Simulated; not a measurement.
```sh
dft run in.yaml --threads 2 --pin off --events-out ev --progress --plain --max-ram 4352MiB
```

```yaml
crystal:
  periodic: [false, false, false]
  atoms:
    - {symbol: C, position_ang: [-0.084092, 2.505237, -0.258889]}
    - {symbol: Al, position_ang: [0.014599, -0.692338, 1.620210]}
    - {symbol: Al, position_ang: [0.297478, -3.729054, -0.652147]}
    - {symbol: S, position_ang: [0.122259, -1.517882, -0.450336]}
    - {symbol: H, position_ang: [-1.025465, 2.003679, -0.483171]}
    - {symbol: H, position_ang: [0.031817, 2.604857, 0.821007]}
    - {symbol: H, position_ang: [0.739657, 1.919807, -0.666722]}
    - {symbol: H, position_ang: [-0.084996, 3.496754, -0.711532]}
basis:
  gaussian: {orbitals: def2-TZVPP}
correlation: {method: ccsd_t}
```

Describe the molecule in this file.

The species is CH4Al2S. Judged by distances it falls into 2 fragments: CH4, Al2S. Coordination: 1 C tetrahedral; 1 S bent.

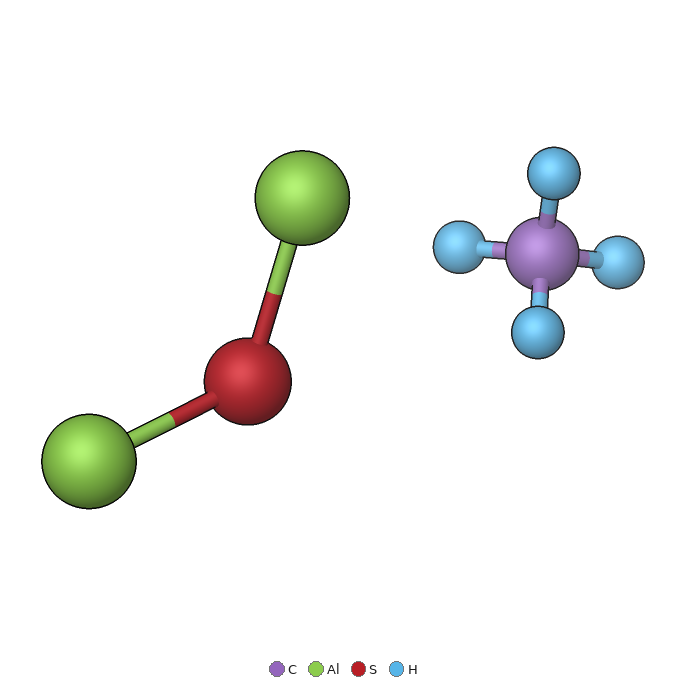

Timing: the CCSD(T)/def2-TZVPP run behind this (8 atoms in its input) took 73 s (wall time) on 2 threads of Arm Neoverse V1. The host was shared with other jobs. The program was a development build.
